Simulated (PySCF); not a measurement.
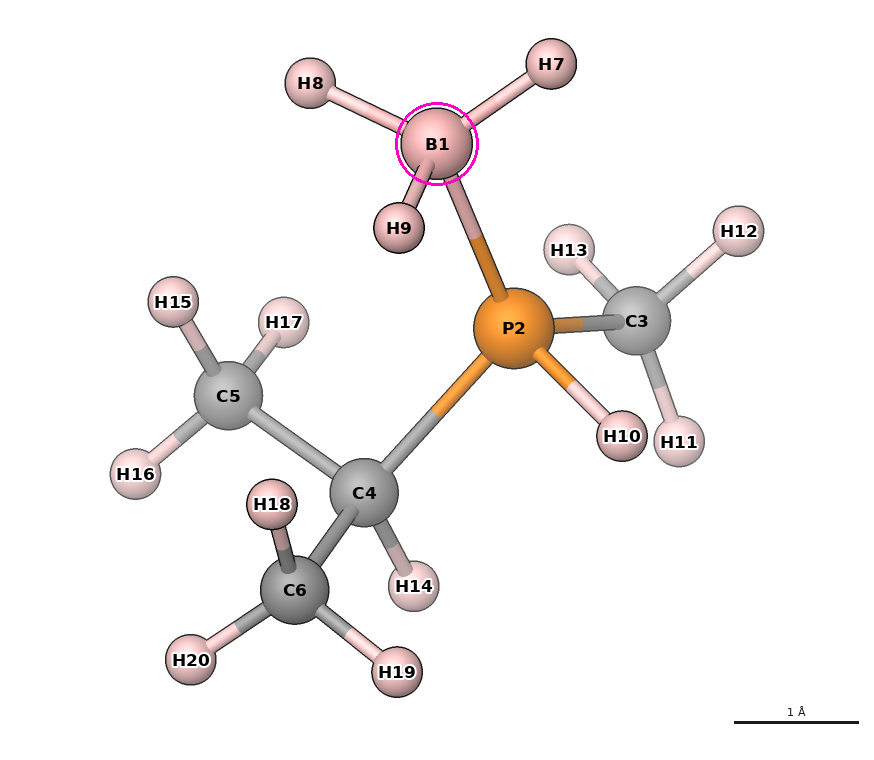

Orthographic view. Distant atoms are faded towards the background colour. Geometry: a frame of a GFN2-xTB molecular-dynamics simulation, not a minimum.

Name the neighbours of the circled atom.

The circled atom is B1; it is bonded to P2, H7, H8, H9.

What is the shortest path along bonds from the circled atom to H12?

B1–P2–C3–H12, 3 bonds; through space the two are 3.50 Å apart.

Which atom is nearest the viewer?

H9, 2.2 Å in front of the mean position.

Of P2 and C3, which is nearer the viewer?

P2; the bond to C3 points away from the viewer, so it looks shorter than its 1.85 Å.

The PBE0/pcSseg-1 NMR shielding run behind this (20 atoms in its input) took 72 s of wall time on one thread (processor not recorded).
